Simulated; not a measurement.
# States across Pd/AlN/Pd

The density of states of Pd/AlN/Pd, layer by layer along the current (PBE). Dotted lines bound the barrier, the dashed one is the Fermi level; the scale's end colour stands for higher values too. The parts are Pd fcc (001), AlN rock salt (001) and Pd fcc (001). To fit on one net, parts of the stack are strained in the plane by up to 3.2 %. The stack stands between vacuum, so its outermost layers are free surfaces.

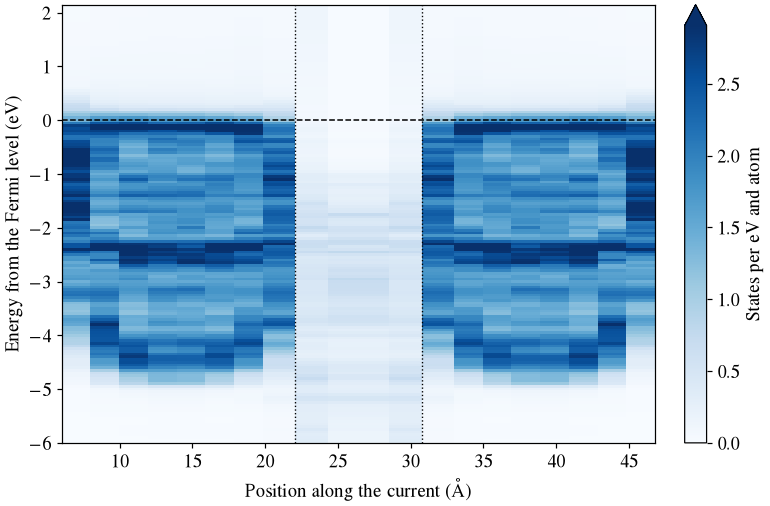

Within 0.15 eV of the Fermi level the layers inside both electrodes have about 2.1 states per eV and atom; the barrier's first layer has 0.095 (Al/N), its last one 0.095 (Al/N), and those between them about 0.025. Only some of the empty bands were computed, so the map stops below the last of them and may lack states near its top.

The run (SCF, transmission and DOS, PBE, AlPd4N, 24 atoms, k-mesh 10×10×1, cutoff 420 eV) took 3.1 min on 4 threads of Arm Neoverse V1, shared host.
